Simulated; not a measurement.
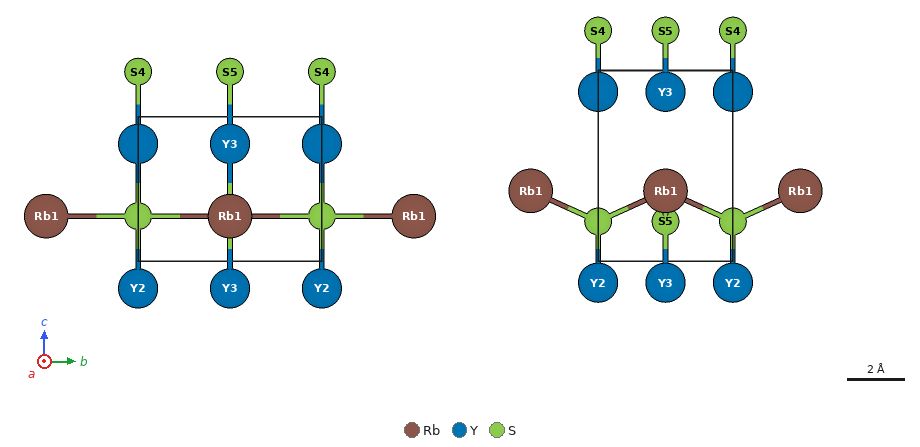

Two geometries of solid RbY₂S₂ (a generated structure, set up in P4mm) (coarse preliminary run), drawn at one scale. One is the start of a relaxation, the other its converged end. A ball-and-stick model of the cell of the calculation, seen along the a axis.

The calculation used DFT PBE, scalar-relativistic, plane waves, PAW. Settings: plane-wave cutoff 420 eV; k-point mesh 4 × 4 × 4; occupations gaussian; smearing width 0.1 eV; no spin polarisation; cell and atoms relaxed; force threshold 0.04 eV/Å; at most 70 steps.

**Which geometry has the lower energy?**

The left one is the relaxed one. Over 19 accepted moves (22 points after the start) the energy falls by 1051 meV per atom. Largest force component: 3.7 eV/Å at the start, 0.00052 eV/Å at the end. Pressure: 17.17 GPa at the start and −0.05 GPa at the end. The line search rejected the trial step at point 14 of the run, counted from 0. The SCF was repeated twice at an unchanged geometry on a basis and grid sized afresh for the cell, which shifted the energy by 24.7 meV per atom at most. The largest moves relative to the cell, 0.53 Å, are those of S4 and S5. S4 goes along +c. By element the largest moves are S 0.53 Å, Y 0.39 Å, Rb 0.29 Å. The drawn cell changes as follows: a = b 4.792 → 6.532 Å (+36.3 %), c 6.784 → 5.137 Å (−24.3 %); the volume changes by +40.7 %. Some distances before and after: Y2–S4 4.607 → 2.568 Å, Y2–Y3 3.388 → 4.619 Å, Rb1–S4 2.630 → 3.266 Å, Y2–S4 (another image) 2.177 → 2.568 Å. New near contacts form: Y2–S4 (4.61 → 2.57 Å), Y3–S5 (4.61 → 2.57 Å). Among the angles between lasting bonds that change: S4–Rb1–S4 131.2° → 180.0°, Rb1–S5–Rb1 131.2° → 180.0°, Rb1–S5–Y3 114.4° → 90.0°. The space group (tolerance 0.01 Å) goes from P4mm (No. 99) to P4/mmm (No. 123).

Time and hardware: the PBE cell relaxation behind this (5 atoms in its input) took 3.5 min (wall time) on one thread of Arm Neoverse V1, with a peak memory of 0.43 GiB. Command: `dft run input.yaml --threads 1 --pin off --max-ram 2560MiB --backend cpu --events-out ev --progress --plain --runs-dir out`. The host was shared with other jobs. The program was a development build.
